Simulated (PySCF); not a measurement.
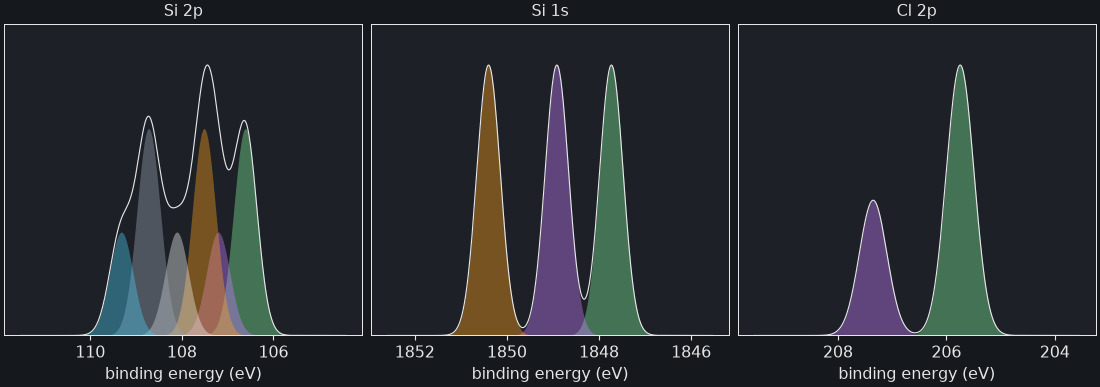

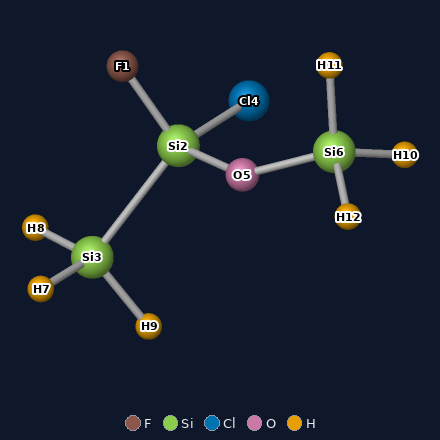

Simulated XPS of Si₃H₆OClF, SMILES F[Si@@]([SiH3])(Cl)O[SiH3]. Vertical core-electron binding energies by ΔSCF (HF, pcX-2 on the ionised atom, pcseg-1 elsewhere, spin-free X2C; PySCF 2.14.0, at a PBE0-D3(BJ)/def2-SVP geometry (no frequency check)), gas phase, against the vacuum level. One atom of each kind was ionised; within a panel, areas follow the number of like atoms and 2j + 1 (2p levels are split by first-order spin-orbit coupling, an approximation), each panel is scaled alone, Gaussians of 0.6 eV full width. Only the regions named are shown. Lines closer than the width merge in the curve.

Assign the components.

```csv
level,atoms,binding energy (eV)
Si 2p1/2,Si2,109.3
Si 2p3/2,Si2,108.7
Si 2p1/2,Si6,108.1
Si 2p3/2,Si6,107.5
Si 2p1/2,Si3,107.2
Si 2p3/2,Si3,106.6
Si 1s,Si2,1850.4
Si 1s,Si6,1848.9
Si 1s,Si3,1847.7
Cl 2p1/2,Cl4,207.4
Cl 2p3/2,Cl4,205.7
```

How large is the chemical shift across the Si 2p region?

2.1 eV, from Si3 at 106.6 eV to Si2 at 108.7 eV.

Caveats: one conformer of a flexible molecule.

The PySCF run behind this (12 atoms in its input) took 65 s on one thread of Arm Neoverse V2, with a peak memory of 0.71 GiB. The host was shared with other jobs.
